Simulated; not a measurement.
# IrF: from a guess to a relaxed structure, part 2 of 3

Aim: relax a trial structure of IrF and see where it ends.

DFT PBE, scalar-relativistic, plane waves, PAW.

## 4. Final relaxation

The end of the coarse run is made exact in the group found at a tolerance of 0.06 Å and reduced to its primitive cell.

The input, input.yaml:

```yaml
crystal:
  lattice:
    - [0.0, 2.5724632585, 2.5724632585]
    - [2.5724632585, 0.0, 2.5724632585]
    - [2.5724632585, 2.5724632585, 0.0]
  atoms:
    - { symbol: Ir, position: [0.0, 0.0, 0.0], spin: 1.65 }
    - { symbol: F, position: [0.75, 0.75, 0.75], spin: 0.19 }
basis:
  ecutwfc: 420
kpoints:
  mp_grid: { grid: [18, 18, 18] }
hamiltonian:
  xc: pbe
scf:
  occupations: { method: gaussian, width: 0.1 }
output:
  forces: true
  stress: true
  eigenvalues: true
  populations: true
  write_density: true
  write_potential: true
  elf: true
  volumetric_format: npy
magnetization:
  spin_polarized: true
relax:
  adjacent_minimum: "off"
  f_tol: 0.01
  max_steps: 80
  cell: { stress_tol: 0.05 }
```

Launch:

```bash
$ dft run input.yaml --threads 1 --pin off --max-ram 2560MiB --backend cpu --events-out ev --progress --plain --runs-dir out
```

Output:

```text
Warning: RAYON_NUM_THREADS=1 ignored (pool sized by the plan → 1); use --threads N
Engine: dft, aarch64-unknown-linux-gnu
Pseudopotentials: kind: paw
Pseudopotential: Ir, paw, valence charge 17, recommended cutoff 420 eV (normal), Ir.paw
Pseudopotential: F, paw, valence charge 7, recommended cutoff 420 eV (normal), F.paw
Functional definition: PBE
  parameter kappa = 0.804
  parameter beta = 0.06672455060314922
  exchange = pbe_x(kappa = kappa, mu = beta*pi^2/3)
  correlation = pbe_c(beta = beta)
Crystal: 2 atoms, lattice volume = 34.047 Å³
Basis set: ecut = 420 eV, 645 PW (Γ), exchange–correlation on 50×50×50 points (8 copies of the dense FFT grid, shifted against one another)
Bands: 17, of which v1, the nominal top of the filled ones, is band 12 counted from 1 (11 counted from 0)
Symmetry: 24 space group operations
Space group: F-43m (ITA 216), of the structure as read, at distance tolerance 3.2e-5 Å
Magnetic group: BNS 216.74 (UNI 1576), of the structure as read, at distance tolerance 3.2e-5 Å
k-points: 195 of 5832 (time reversal used)
Non-local potential: Ir, projectors of the file, l = 0: 3, l = 1: 2, l = 2: 2, l = 3: 1
Non-local potential: F, projectors of the file, l = 0: 2, l = 1: 2, l = 2: 1
PAW form: soft (Blöchl's): semilocal exchange-correlation on the pseudo side does not see the compensation charge
PAW one-centre angular grid: Ir, 590 points (default); XC on 64 Gauss nodes
PAW one-centre angular grid: F, 110 points (default); XC on 64 Gauss nodes
Initial density: superposition of atomic densities (chi_scale 0.1, normalization cell, long waves kept (reshape's long-wave potential 0.00 eV rms))
Starting moments: Σ|m| = 1.84 μB on 2 of 2 sites
Initial wavefunctions: pseudopotential atomic-orbital guess
Functional: x = pbe(κ = 0.804, μ = 0.2195149727645171), c = pbe(β = 0.06672455060314922)
SCF iter   1: F=—  HF=-12741.298616 eV  |F-HF|=—  |Δ(HF+E_count)|=         —  Δρ=1.22e-1 (↑1.11e-1 ↓1.22e-1)  dr2=1.78e1  dr2_m=6.50e-2  M=1.611 μB ∫|m|=1.616 μB  β_m=0.30  ethr=3.10e-3  ⟨swp⟩=5.4  Hψ=29592  notcnv=0
Mixer restart at iter 1: flushing history
preconditioner: auto → Kerker (q_TF=auto, 2.574 Å⁻¹)  [metal: Δε(μ)=0.001 eV  Ē_g=11.405 eV  σ=0.100 eV  W_gap=0.00  n_scr=14 (ndim 8)  ℏωp=25.5 eV  f_vac=0.020  D(μ)=2.33/eV (n_scr^D=26)]
spin=Collinear: Kerker preconditioning applied to the charge; magnetization (m = ρ↑ − ρ↓) channel mixes plain (no charge-response kernel on spin).
SCF iter   2: F=—  HF=-12738.876304 eV  |F-HF|=—  |Δ(HF+E_count)|=    2.42e0  Δρ=6.27e-2 (↑5.34e-2 ↓6.27e-2)  dr2=5.51e0  dr2_m=4.47e-2  M=1.671 μB ∫|m|=1.677 μB  β_m=0.46  ethr=3.10e-3  ⟨swp⟩=2.9  Hψ=15495  notcnv=0  defer=225
SCF iter   3: F=—  HF=-12737.811562 eV  |F-HF|=—  |Δ(HF+E_count)|=    1.06e0  Δρ=2.37e-2 (↑2.37e-2 ↓2.24e-2)  dr2=3.00e-1  dr2_m=2.29e-2  M=1.824 μB ∫|m|=1.834 μB  β_m=0.73  ethr=3.10e-3  ⟨swp⟩=3.0  Hψ=15926  notcnv=0  defer=212
SCF iter   4: F=—  HF=-12738.313637 eV  |F-HF|=—  |Δ(HF+E_count)|=   5.02e-1  Δρ=9.22e-3 (↑5.51e-3 ↓9.22e-3)  dr2=1.90e-2  dr2_m=1.15e-2  M=2.002 μB ∫|m|=2.025 μB  β_m=0.86  ethr=1.25e-3  ⟨swp⟩=2.0  Hψ=14618  notcnv=0  defer=212
SCF iter   5: F=—  HF=-12738.394254 eV  |F-HF|=—  |Δ(HF+E_count)|=         —  Δρ=6.28e-3 (↑4.29e-3 ↓6.28e-3)  dr2=1.25e-2  dr2_m=5.82e-3  M=2.103 μB ∫|m|=2.153 μB  β_m=0.86  ethr=7.94e-5  ⟨swp⟩=2.1  Hψ=12551  notcnv=0  defer=235
Mixer restart at iter 5: flushing history
SCF iter   6: F=—  HF=-12738.394152 eV  |F-HF|=—  |Δ(HF+E_count)|=   1.02e-4  Δρ=2.31e-3 (↑2.31e-3 ↓1.84e-3)  dr2=1.66e-3  dr2_m=2.52e-4  M=2.098 μB ∫|m|=2.155 μB  β_m=0.85  ethr=5.20e-5  ⟨swp⟩=2.0  Hψ=12153  notcnv=0  defer=256
SCF iter   7: F=—  HF=-12738.393961 eV  |F-HF|=—  |Δ(HF+E_count)|=   1.91e-4  Δρ=7.60e-4 (↑6.54e-4 ↓7.60e-4)  dr2=3.75e-4  dr2_m=7.63e-5  M=2.104 μB ∫|m|=2.164 μB  β_m=0.90  ethr=6.91e-6  ⟨swp⟩=2.0  Hψ=10754  notcnv=0  defer=249
SCF iter   8: F=—  HF=-12738.393954 eV  |F-HF|=—  |Δ(HF+E_count)|=   6.92e-6  Δρ=1.46e-4 (↑1.46e-4 ↓1.46e-4)  dr2=3.09e-5  dr2_m=5.89e-7  M=2.101 μB ∫|m|=2.162 μB  β_m=0.95  ethr=1.56e-6  ⟨swp⟩=2.0  Hψ=8924  notcnv=0  defer=255
SCF iter   9: F=—  HF=-12738.393896 eV  |F-HF|=—  |Δ(HF+E_count)|=   5.76e-5  Δρ=5.71e-5 (↑5.15e-5 ↓5.71e-5)  dr2=6.09e-6  dr2_m=6.11e-8  M=2.099 μB ∫|m|=2.161 μB  β_m=0.97  ethr=1.29e-7  ⟨swp⟩=2.3  Hψ=9475  notcnv=0  defer=255
SCF iter  10: F=—  HF=-12738.393901 eV  |F-HF|=—  |Δ(HF+E_count)|=   5.22e-6  Δρ=3.68e-5 (↑2.19e-5 ↓3.68e-5)  dr2=8.43e-7  dr2_m=7.96e-8  M=2.099 μB ∫|m|=2.161 μB  β_m=0.99  ethr=2.54e-8  ⟨swp⟩=2.0  Hψ=9115  notcnv=0  defer=256
SCF iter  11: F=—  HF=-12738.393902 eV  |F-HF|=—  |Δ(HF+E_count)|=   3.72e-7  Δρ=6.86e-6 (↑5.64e-6 ↓6.86e-6)  dr2=3.56e-8  dr2_m=2.94e-9  M=2.099 μB ∫|m|=2.161 μB  β_m=0.99  ethr=3.51e-9  ⟨swp⟩=2.0  Hψ=9191  notcnv=0  defer=256
SCF iter  12: F=-12738.393902 eV  HF=-12738.393902 eV  |F-HF|=7.30e-9  |Δ(HF+E_count)|=   1.92e-8  Δρ=3.73e-6 (↑1.53e-6 ↓3.73e-6)  dr2=9.08e-9  dr2_m=5.87e-10  M=2.099 μB ∫|m|=2.161 μB  ethr=1.48e-10  ⟨swp⟩=7.6  Hψ=37926  notcnv=0
SCF 1 converged in 12 iterations: F = -12738.393902 eV  dr2 = 9.08e-9
relax step   1: F+E_penalty+E_count = -12738.39390179 eV  Δ(F+E_penalty+E_count) = +0.000e0 eV  max|allowed force component| = 2.498e-16 eV/Å  Δτ_max = 0.0000 Å  P = +0.211 GPa  Ω = 34.047 Å³  (12 SCF iters, dr2 threshold 1.00e-7 eV, accepted)
Crystal: 2 atoms, lattice volume = 34.121 Å³
Initial density: handed on by an earlier stage of this run
Starting moments: Σ|m| = 1.84 μB on 2 of 2 sites; this step starts from the density that it was given
Initial wavefunctions: those handed on with the density
iter 1 solved again at ethr=2.00e-7 eV; its pass at ethr=3.10e-3 eV (dr2=4.79e-5 eV) is discarded
SCF iter   1: F=—  HF=-12738.393800 eV  |F-HF|=—  |Δ(HF+E_count)|=         —  Δρ=3.41e-4 (↑2.94e-4 ↓3.41e-4)  dr2=4.66e-5  dr2_m=2.13e-5  M=2.107 μB ∫|m|=2.168 μB  β_m=0.65  ethr=2.00e-7  ⟨swp⟩=2.6  Hψ=36346  notcnv=0
preconditioner: auto → none  [metal: Δε(μ)=0.007 eV  Ē_g=12.546 eV  σ=0.100 eV  W_gap=0.04  n_scr=0 (ndim 8)  ℏωp=25.4 eV  f_vac=0.031  D(μ)=1.92/eV (n_scr^D=14)]
SCF iter   2: F=—  HF=-12738.393787 eV  |F-HF|=—  |Δ(HF+E_count)|=   1.39e-5  Δρ=2.04e-4 (↑2.04e-4 ↓2.01e-4)  dr2=2.78e-5  dr2_m=1.03e-6  M=2.105 μB ∫|m|=2.167 μB  β_m=0.39  ethr=1.94e-7  ⟨swp⟩=2.0  Hψ=9755  notcnv=0
SCF iter   3: F=—  HF=-12738.393784 eV  |F-HF|=—  |Δ(HF+E_count)|=   2.54e-6  Δρ=9.94e-5 (↑8.51e-5 ↓9.94e-5)  dr2=9.53e-7  dr2_m=2.15e-6  M=2.106 μB ∫|m|=2.168 μB  β_m=0.55  ethr=1.16e-7  ⟨swp⟩=2.0  Hψ=9267  notcnv=0
SCF iter   4: F=—  HF=-12738.393784 eV  |F-HF|=—  |Δ(HF+E_count)|=  9.70e-10  Δρ=1.70e-5 (↑1.16e-5 ↓1.70e-5)  dr2=3.57e-8  dr2_m=5.14e-8  M=2.106 μB ∫|m|=2.168 μB  β_m=0.76  ethr=3.97e-9  ⟨swp⟩=2.9  Hψ=11766  notcnv=0
SCF iter   5: F=-12738.393784 eV  HF=-12738.393784 eV  |F-HF|=1.41e-9  |Δ(HF+E_count)|=   1.14e-7  Δρ=2.73e-6 (↑1.69e-6 ↓2.73e-6)  dr2=2.71e-9  dr2_m=1.01e-9  M=2.106 μB ∫|m|=2.168 μB  ethr=1.49e-10  ⟨swp⟩=4.9  Hψ=34148  notcnv=0
SCF 2 converged in 5 iterations: F = -12738.393784 eV  dr2 = 2.71e-9
relax step   2: F+E_penalty+E_count = -12738.39378412 eV  Δ(F+E_penalty+E_count) = +1.177e-4 eV  max|allowed force component| = 2.498e-16 eV/Å  Δτ_max = 0.0000 Å  P = +0.061 GPa  Ω = 34.121 Å³  energy of the carried Pulay correction = -1.803e-4 eV  (5 SCF iters, dr2 threshold 1.11e-7 eV, accepted)
Crystal: 2 atoms, lattice volume = 34.151 Å³
iter 1 solved again at ethr=3.40e-8 eV; its pass at ethr=3.10e-3 eV (dr2=8.16e-6 eV) is discarded
SCF iter   1: F=—  HF=-12738.393719 eV  |F-HF|=—  |Δ(HF+E_count)|=         —  Δρ=1.42e-4 (↑1.24e-4 ↓1.42e-4)  dr2=7.93e-6  dr2_m=3.75e-6  M=2.110 μB ∫|m|=2.171 μB  β_m=0.65  ethr=3.40e-8  ⟨swp⟩=2.6  Hψ=36332  notcnv=0
preconditioner: auto → none  [metal: Δε(μ)=0.002 eV  Ē_g=12.538 eV  σ=0.100 eV  W_gap=0.01  n_scr=0 (ndim 8)  ℏωp=25.4 eV  f_vac=0.031  D(μ)=1.92/eV (n_scr^D=14)]
SCF iter   2: F=—  HF=-12738.393717 eV  |F-HF|=—  |Δ(HF+E_count)|=   2.37e-6  Δρ=8.42e-5 (↑8.34e-5 ↓8.42e-5)  dr2=4.76e-6  dr2_m=1.87e-7  M=2.109 μB ∫|m|=2.171 μB  β_m=0.40  ethr=3.30e-8  ⟨swp⟩=2.0  Hψ=9753  notcnv=0
SCF iter   3: F=—  HF=-12738.393716 eV  |F-HF|=—  |Δ(HF+E_count)|=   4.26e-7  Δρ=4.20e-5 (↑3.55e-5 ↓4.20e-5)  dr2=1.62e-7  dr2_m=3.83e-7  M=2.109 μB ∫|m|=2.171 μB  β_m=0.55  ethr=1.98e-8  ⟨swp⟩=2.0  Hψ=9258  notcnv=0
SCF iter   4: F=—  HF=-12738.393716 eV  |F-HF|=—  |Δ(HF+E_count)|=   3.70e-9  Δρ=7.35e-6 (↑4.98e-6 ↓7.35e-6)  dr2=6.15e-9  dr2_m=9.73e-9  M=2.109 μB ∫|m|=2.171 μB  β_m=0.76  ethr=6.73e-10  ⟨swp⟩=2.9  Hψ=11808  notcnv=0
SCF iter   5: F=—  HF=-12738.393716 eV  |F-HF|=—  |Δ(HF+E_count)|=   1.93e-8  Δρ=1.05e-6 (↑1.04e-6 ↓1.05e-6)  dr2=1.23e-10  dr2_m=2.45e-10  M=2.109 μB ∫|m|=2.171 μB  β_m=0.88  ethr=2.56e-11  ⟨swp⟩=2.2  Hψ=10055  notcnv=0
SCF iter   6: F=-12738.393716 eV  HF=-12738.393716 eV  |F-HF|=1.46e-11  |Δ(HF+E_count)|=  1.53e-10  Δρ=1.98e-7 (↑1.98e-7 ↓1.05e-7)  dr2=2.08e-11  dr2_m=3.33e-12  M=2.109 μB ∫|m|=2.171 μB  ethr=1.00e-12  ⟨swp⟩=3.6  Hψ=28408  notcnv=0
SCF 3 converged in 6 iterations: F = -12738.393716 eV  dr2 = 2.08e-11
relax step   3: F+E_penalty+E_count = -12738.39371638 eV  Δ(F+E_penalty+E_count) = +6.774e-5 eV  max|allowed force component| = 2.220e-16 eV/Å  Δτ_max = 0.0000 Å  P = +0.001 GPa  Ω = 34.151 Å³  energy of the carried Pulay correction = -2.538e-4 eV  (6 SCF iters, dr2 threshold 9.33e-9 eV, accepted)
Initial wavefunctions: pseudopotential atomic-orbital guess (no wavefunctions were taken with the density)
iter 1 solved again at ethr=2.85e-8 eV; its pass at ethr=3.10e-3 eV (dr2=6.85e-6 eV) is discarded
SCF iter   1: F=—  HF=-12738.393852 eV  |F-HF|=—  |Δ(HF+E_count)|=         —  Δρ=8.46e-5 (↑8.46e-5 ↓6.72e-5)  dr2=3.39e-7  dr2_m=4.96e-8  M=2.110 μB ∫|m|=2.171 μB  β_m=0.65  ethr=2.85e-8  ⟨swp⟩=3.0  Hψ=47204  notcnv=0
preconditioner: auto → none  [metal: Δε(μ)=0.002 eV  Ē_g=12.537 eV  σ=0.100 eV  W_gap=0.01  n_scr=0 (ndim 8)  ℏωp=25.4 eV  f_vac=0.031  D(μ)=1.92/eV (n_scr^D=14)]
SCF iter   2: F=—  HF=-12738.393945 eV  |F-HF|=—  |Δ(HF+E_count)|=   9.29e-5  Δρ=3.44e-5 (↑3.44e-5 ↓2.96e-5)  dr2=3.45e-7  dr2_m=1.10e-8  M=2.109 μB ∫|m|=2.171 μB  β_m=0.37  ethr=1.41e-9  ⟨swp⟩=2.0  Hψ=9658  notcnv=0
SCF iter   3: F=—  HF=-12738.393943 eV  |F-HF|=—  |Δ(HF+E_count)|=   2.36e-6  Δρ=3.16e-5 (↑3.16e-5 ↓2.48e-5)  dr2=3.02e-8  dr2_m=5.05e-9  M=2.110 μB ∫|m|=2.171 μB  β_m=0.62  ethr=1.41e-9  ⟨swp⟩=2.0  Hψ=8846  notcnv=0
SCF iter   4: F=—  HF=-12738.393958 eV  |F-HF|=—  |Δ(HF+E_count)|=   1.55e-5  Δρ=1.59e-6 (↑1.47e-6 ↓1.59e-6)  dr2=4.60e-10  dr2_m=5.48e-10  M=2.109 μB ∫|m|=2.171 μB  β_m=0.78  ethr=1.26e-10  ⟨swp⟩=2.0  Hψ=9640  notcnv=0
SCF iter   5: F=—  HF=-12738.393957 eV  |F-HF|=—  |Δ(HF+E_count)|=   8.46e-7  Δρ=7.24e-7 (↑5.10e-7 ↓7.24e-7)  dr2=1.44e-10  dr2_m=8.14e-11  M=2.109 μB ∫|m|=2.171 μB  β_m=0.89  ethr=1.92e-12  ⟨swp⟩=2.0  Hψ=9792  notcnv=0
SCF iter   6: F=—  HF=-12738.393957 eV  |F-HF|=—  |Δ(HF+E_count)|=  8.19e-11  Δρ=1.19e-7 (↑1.19e-7 ↓5.53e-8)  dr2=5.63e-12  dr2_m=1.33e-12  M=2.109 μB ∫|m|=2.171 μB  β_m=0.83  ethr=1.00e-12  ⟨swp⟩=2.0  Hψ=9746  notcnv=0
SCF iter   7: F=-12738.393957 eV  HF=-12738.393957 eV  |F-HF|=3.64e-12  |Δ(HF+E_count)|=  7.28e-12  Δρ=8.75e-8 (↑6.05e-8 ↓8.75e-8)  dr2=9.56e-12  dr2_m=2.06e-13  M=2.109 μB ∫|m|=2.171 μB  ethr=1.00e-12  ⟨swp⟩=3.2  Hψ=24341  notcnv=0
SCF 4 converged in 7 iterations: F = -12738.393957 eV  dr2 = 9.56e-12
relax step   4: F+E_penalty+E_count = -12738.39395732 eV  Δ(F+E_penalty+E_count) = -2.409e-4 eV  max|allowed force component| = 2.405e-16 eV/Å  Δτ_max = 0.0000 Å  P = +0.015 GPa  Ω = 34.151 Å³  stress off target by 1.45e-2 GPa  SCF on the basis re-selected at this cell (its energy is not comparable with the rows above)  (7 SCF iters)
basis re-selected at this cell: Δ(F+E_penalty+E_count) = -2.409e-4 eV, ΔP = +0.014 GPa vs the last step (what re-selecting the basis moved, of the pressure what is left beyond the Pulay correction that the steps carried, after the strain that the cell walked since its last selection, with what the two solves' SCF thresholds leave and, on support functions, any second-order correction that the steps lacked; it is no measure of the basis error at this ecutwfc). This SCF's stress stands 1.45e-2 GPa from its target on what of the cell is left free (relax.cell.stress_tol is 5.00e-2 GPa) and its largest allowed force component is 2.41e-16 eV/Å (relax.f_tol is 1.00e-2 eV/Å): within both
SCF converged after 7 iterations
Magnetization: 2.1095 μB (13.0547 up, 10.9453 down)
Absolute magnetization: 2.1714 μB (∫|ρ↑−ρ↓|, with the PAW one-centre terms)
Spin contamination: 0.0271 ħ² per cell (⟨S²⟩ above its minimum at these occupations)
Per-site moments (μB) at R_I (Å): [(1.5237337802215978, 0.919911926588497), (0.17716002738461578, 0.919911926588497)]
Free energy (F): -12738.393957 eV
Harris-Foulkes:  -12738.393957 eV  (|F-HF|=3.64e-12)
Internal energy: -12738.384337 eV  (E = F + TS)
E sigma→0 (E₀):  -12738.389147 eV
Entropy (-TS):   -0.009620 eV (-4.810 meV/atom)
Fermi energy:    10.285288 eV
--- Per-component energies (eV) ---
  E_band       = -323.533645
  E_kinetic    = 829.239543
  E_local      = -2424.295849  (includes V_loc(G=0)·N_el)
  E_nonlocal   = 149.242556
  E_hartree    = 908.766849
  E_xc         = -343.119486
  E_vxc        = -395.924273  (∫ρ·V_xc dr)
  E_paw        = -9424.978771  (= ΣΔE_a)
  E_vpaw       = -299.331318  (= ΣTr[D̂ρ^β])
  E_aug_tail   = 0.002157  (compensation charges beyond the density's cutoff)
  E_ewald      = -2433.241335
  E_smearing   = -0.009620  (= −TS)
  E_closure    = 0.000000  (closes the sum)
  Σ components = -12738.393957   (vs F -12738.393957, Δ=0.00e0)
--- Forces (eV/Å), atoms counted from 1 ---
  atom   1  Ir     0.00000000    -0.00000000    -0.00000000
  atom   2  F     -0.00000000    -0.00000000    -0.00000000
  max |Σ_I F_I| component: 1.85e-16 eV/Å
--- Stress (GPa, compression-positive) ---
        0.014545      -0.000000      -0.000000
       -0.000000       0.014545      -0.000000
       -0.000000      -0.000000       0.014545
  P = ⅓ Tr σ = 0.0145 GPa (0.145 kbar)
--- Band table (eV; the first three rows and the last of 390) ---
  k-point 0 ↑: bands = ["-81.3802", "-38.4264", "-38.4264", "-38.4264", "-14.8234", "2.8700", "2.8700", "2.8700", "7.4146", "8.9369", "8.9369", "10.2203", "10.2203", "10.2203", "22.6439", "22.6439", "22.6439"]
  k-point 1 ↑: bands = ["-81.3801", "-38.4273", "-38.4265", "-38.4265", "-14.8198", "2.8502", "2.8783", "2.8783", "7.5156", "8.9241", "8.9241", "10.1797", "10.2254", "10.2254", "22.1778", "22.6653", "22.6653"]
  k-point 2 ↑: bands = ["-81.3801", "-38.4298", "-38.4269", "-38.4269", "-14.8095", "2.8021", "2.9021", "2.9021", "7.8008", "8.8929", "8.8929", "10.0678", "10.2345", "10.2345", "21.1390", "22.7206", "22.7206"]
  k-point 194 ↓: bands = ["-80.3872", "-37.2000", "-37.1924", "-37.1863", "-14.3497", "3.2350", "3.4138", "3.8350", "9.2035", "9.3734", "10.1740", "10.8882", "11.5415", "15.3261", "17.0845", "18.6392", "18.7715"]
--- Relaxed structure (3 steps of the walk, 3 accepted, 1 SCFs on fresh bases) ---
  F+E_penalty+E_count = -12738.39395732 eV   max|allowed force component| = 2.405e-16 eV/Å   (the final SCF, on the basis selected at the relaxed cell)
  cell:  # Å, volume = 34.1511 Å³
    - [-3.184607520559737e-35, 2.5750855682260174, 2.5750855682260174]
    - [2.5750855682260174, -1.6623651257321863e-33, 2.5750855682260174]
    - [2.5750855682260174, 2.5750855682260174, -7.897826650988165e-34]
  atoms:
    - { symbol: Ir, position: [-6.862822147300131e-34, 1.0107065344205648e-33, 5.864593471329204e-34] }
    - { symbol: F, position: [0.75, 0.75, 0.75] }
--- Löwdin populations: 2 sites ---
  site symbol       q [e]    m [muB]
     0     Ir     16.3737     1.9325
     1      F      7.4831     0.1924
  spilling = 0.005969 (of n_electrons = 24.000000)
```

Wall time 80 s (1 thread of Arm Neoverse V2, shared host); peak memory 0.51 GiB.

Relaxation path:

| step | energy from step 1 (eV/cell) | largest force component (eV/Å) | pressure (GPa) | volume (Å³) |
| --- | --- | --- | --- | --- |
| 1 | 0.0000 | 0.0000 | 0.21 | 34.05 |
| 2 | 0.0001 | 0.0000 | 0.06 | 34.12 |
| 3 | 0.0002 | 0.0000 | 0.00 | 34.15 |
| 4 | -0.0001 | 0.0000 | 0.01 | 34.15 |

Step 1 is the start. Step 4 repeats the geometry before it on a plane-wave basis chosen anew for that cell, so its energy need not be comparable with the rows above.

Lengths and angles in the start's conventional setting:

|  | before | after | change |
| --- | --- | --- | --- |
| a (Å) | 5.145 | 5.150 | +0.1 % |
| b (Å) | 5.145 | 5.150 | +0.1 % |
| c (Å) | 5.145 | 5.150 | +0.1 % |
| volume (Å³/atom) | 17.02 | 17.08 | +0.3 % |
| shortest distance (Å) | 2.228 | 2.230 | +0.1 % |
| space group (0.01 Å) | F-43m | F-43m | same |

Forces and stress were held to the start's 24 operations: a distortion of lower symmetry was not tested.

By site:

```
atom  moment in the atom's sphere (μB)  Löwdin electrons
 Ir1                              1.52             16.37
  F2                              0.18              7.48
```

Axes a, b and c in the maps are those of this run's conventional cell (a, b, c = 5.150, 5.150, 5.150 Å).

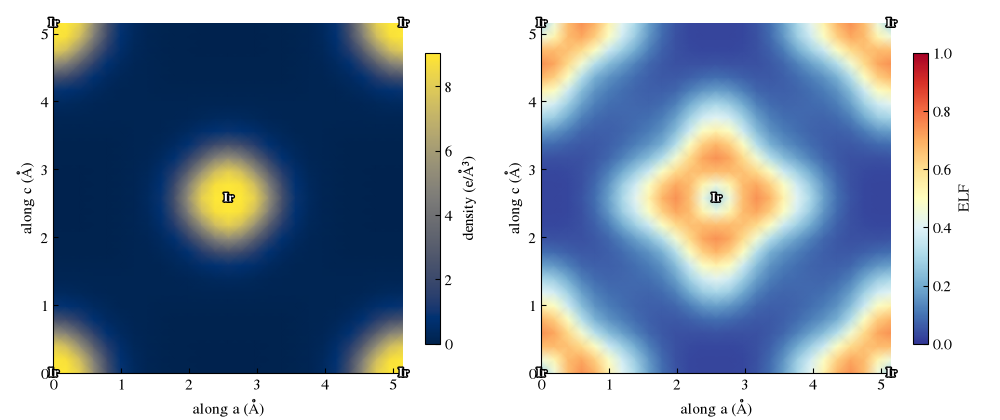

Density (left) and ELF (right) in a lattice plane of the grid's cell (edges 5.15 and 5.15 Å, at 0.000 of the third edge), which holds Ir. Only atoms in the plane are labelled. Both are smooth fields of the valence electrons: close to the nuclei they are not physical.

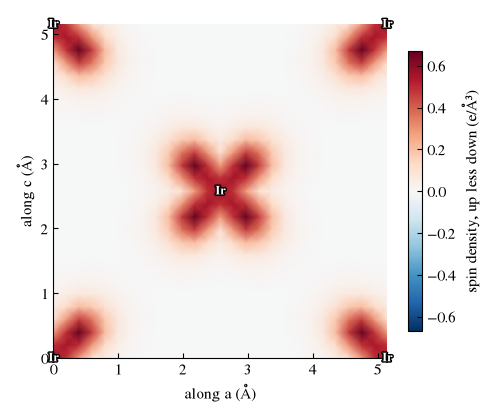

Spin density in a lattice plane of the grid's cell (edges 5.15 and 5.15 Å, at 0.000 of the third edge), which holds Ir.

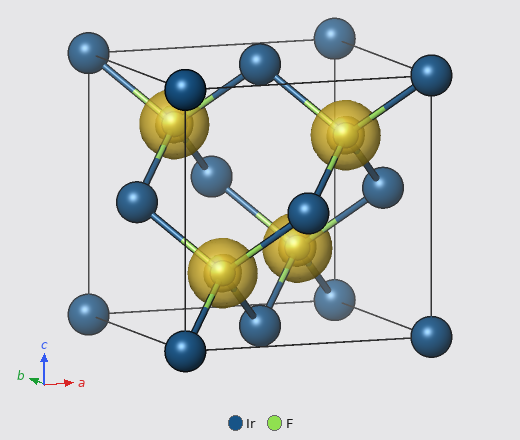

Surface of ELF = 0.75, drawn in one cell.

Outside the cores ELF peaks at 0.81 in the shell around F, 0.6 Å from F.

(Part 2 of 3 ends here.)
